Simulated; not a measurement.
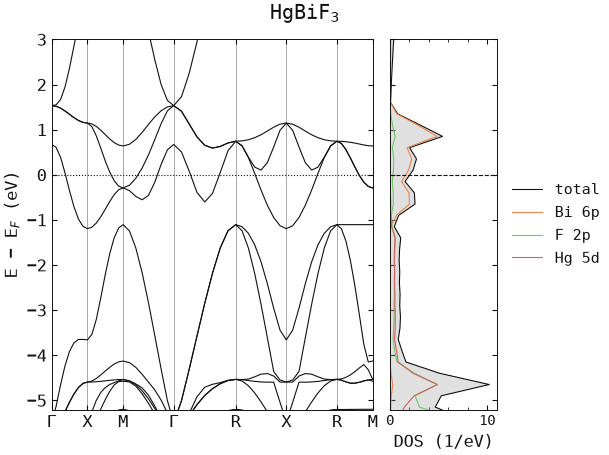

Band structure and density of states. Energies are counted from the Fermi level. The path runs straight from each named point to the next. The partial curves are projected on Löwdin-orthogonalised atomic shells.

System: HgBiF$_{3}$, space group Pm-3m, 5 atoms in the cell.

Level of theory: DFT with r2SCAN, PAW plane waves, no spin polarisation, 8×8×8 k mesh, 500 eV cutoff, Fermi-Dirac smearing of 0.1 eV.

Question: Does this material conduct, going by its bands?

Answer: A metal: 2 bands cross the Fermi level along this path.

Question: What is the density of states at the Fermi level?

Answer: The density of states at the Fermi level is about 1.9 per eV and cell (mean within 0.25 eV), or 0.39 per atom.

The structure was built from a prototype or by substitution, so it need not be a known phase. The cell is at 20 GPa in this functional. Spin-orbit coupling is left out, which matters for Bi and Hg.

Cost: the run behind this (5 atoms in its input) took 57 s of wall time on one thread (processor not recorded). The program was a development build.
